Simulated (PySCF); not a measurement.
CH10Si3: NMR shielding calculation

The run: NMR shielding calculation of CH10Si3. Method and program: GIAO KT2/pcSseg-1 NMR shielding, non-relativistic, gas phase (PySCF 2.14.0).

The geometry comes from this level: GFN2-xTB. Figures and captions count atoms from 1; the log counts them from 0 in places.

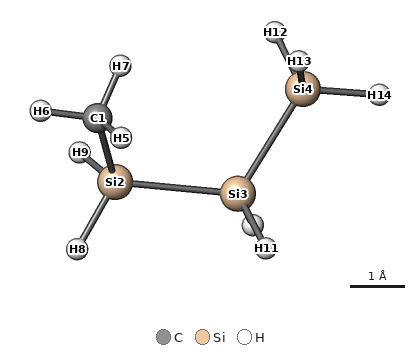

*The input geometry (ball-and-stick view, seen at a tilt; atoms are numbered from 1 in the order of the input).*

Bond lengths as drawn: C–H 1.09 Å, C–Si 1.90 Å, H–Si 1.46 to 1.47 Å and Si–Si 2.32 Å.

Input file:
```
{"job": {"kind": "nmr", "xc": "KT2", "basis": "pcSseg-1", "pop": true}, "charge": 0, "multiplicity": 1}
C     -1.992525     0.154234    -0.336533
Si    -1.230444    -0.372023     1.324006
Si     1.002887     0.254649     1.352219
Si     2.134601    -0.042109    -0.646552
H     -1.921306     1.229374    -0.478499
H     -3.042662    -0.114140    -0.401195
H     -1.481560    -0.320385    -1.170293
H     -2.052797     0.216384     2.391570
H     -1.410850    -1.826564     1.451622
H      1.700764    -0.469456     2.428569
H      1.122037     1.662022     1.775690
H      1.994871    -1.419288    -1.132088
H      1.602806     0.821020    -1.706572
H      3.573501     0.225808    -0.594085
```

The first line tells a small driver script what to run in PySCF; the rest is the geometry in Å.

Machine: 1 CPU thread, shared host.

Command:
```bash
OMP_NUM_THREADS=1 python <driver script> task.json out
```

Log:
```
coarse grid: 12160 points
cycle   1  E = -920.7624899733  dE = -1.689e-01  |g| = 4.161e-01  |ddm| = 3.171e+00
cycle   2  E = -920.7125409725  dE =  4.995e-02  |g| = 5.770e-01  |ddm| = 9.847e-01
cycle   3  E = -920.8086556678  dE = -9.611e-02  |g| = 7.232e-02  |ddm| = 6.541e-01
cycle   4  E = -920.8103098034  dE = -1.654e-03  |g| = 1.185e-02  |ddm| = 1.275e-01
cycle   5  E = -920.8103633067  dE = -5.350e-05  |g| = 3.772e-03  |ddm| = 3.232e-02
cycle   6  E = -920.8103694954  dE = -6.189e-06  |g| = 7.103e-04  |ddm| = 8.487e-03
final grid: 100712 points
cycle   7  E = -920.8767657413  dE = -1.084e-04  |g| = 1.690e-02  |ddm| = 2.133e-02
cycle   8  E = -920.8767371028  dE =  2.864e-05  |g| = 1.591e-02  |ddm| = 2.357e-02
cycle   9  E = -920.8767891200  dE = -5.202e-05  |g| = 5.196e-03  |ddm| = 1.912e-02
cycle  10  E = -920.8767967266  dE = -7.607e-06  |g| = 4.090e-04  |ddm| = 5.347e-03
cycle  11  E = -920.8767967865  dE = -5.986e-08  |g| = 5.682e-05  |ddm| = 6.888e-04
cycle  12  E = -920.8767967876  dE = -1.166e-09  |g| = 1.762e-05  |ddm| = 1.186e-04
cycle  13  E = -920.8767967877  dE = -1.105e-10  |g| = 3.307e-06  |ddm| = 3.047e-05
```

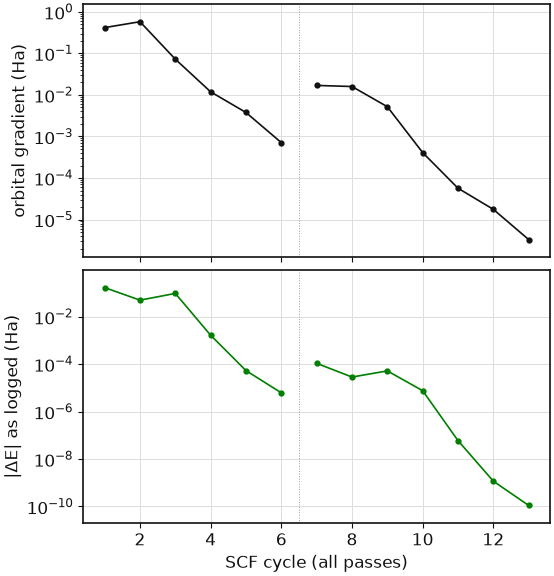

*Convergence of the self-consistent field: orbital gradient and size of the energy change against the SCF cycle. The dotted line marks the change from a coarse to the final integration grid.*

The first 6 cycles use a coarse grid, the final grid takes over at cycle 7, and the field converges after 13 cycles in all.

```
converged SCF energy = -920.8767967877

GIAO shielding tensors (ppm)
atom      isotropic    diamagn.    paramagn.     s11        s22        s33       span
  0 C      193.569     253.905     -60.336    186.898    195.708    198.102     11.205
  1 Si     436.312     883.188    -446.875    415.319    418.255    475.363     60.044
  2 Si     491.202     883.880    -392.678    479.424    490.373    503.807     24.383
  3 Si     480.369     883.148    -402.780    468.086    478.419    494.601     26.516
  4 H       31.535      31.959      -0.424     27.245     29.373     37.988     10.743
  5 H       31.207      29.107       2.100     26.114     27.907     39.600     13.486
  6 H       31.572      33.075      -1.503     26.600     30.300     37.815     11.215
  7 H       27.445      28.993      -1.548     23.904     25.430     33.000      9.096
  8 H       27.535      29.548      -2.013     24.274     25.543     32.788      8.514
  9 H       28.225      29.214      -0.988     24.358     25.836     34.481     10.123
 10 H       28.197      29.652      -1.455     24.601     25.923     34.068      9.467
 11 H       28.163      29.896      -1.733     24.658     26.309     33.522      8.864
 12 H       28.137      30.206      -2.070     24.485     26.751     33.174      8.690
 13 H       28.051      28.864      -0.814     24.543     25.415     34.193      9.650
```

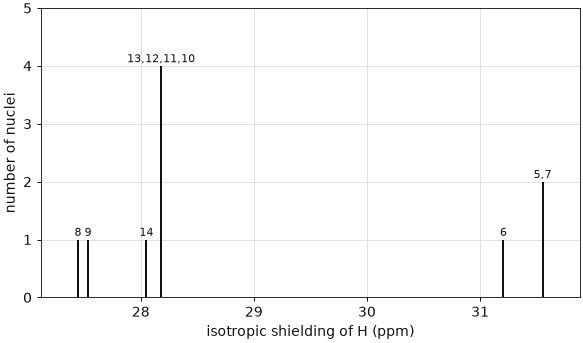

*Isotropic shieldings of the hydrogen nuclei in this fixed geometry, labelled by atom number; shielding grows to the right, so chemical shift grows to the left.*

The least shielded is H8 (27.4 ppm), the most shielded H7 (31.6 ppm).

Summary:

```tsv
quantity	value
outcome	converged
total energy	−920.876797 hartree
HOMO	−7.19 eV
LUMO	−1.28 eV
dipole moment	0.55 D
isotropic shielding, C	193.6 ppm
isotropic shielding, Si	436.3 to 491.2 ppm
isotropic shielding, H	27.4 to 31.6 ppm
wall time	31 s
peak memory	0.64 GiB
```

Remarks:

Settings chosen away from the usual ones: KT2/pcSseg-1.

Hardware used: one thread of Intel Xeon Platinum 8259CL. The machine was shared with other jobs.
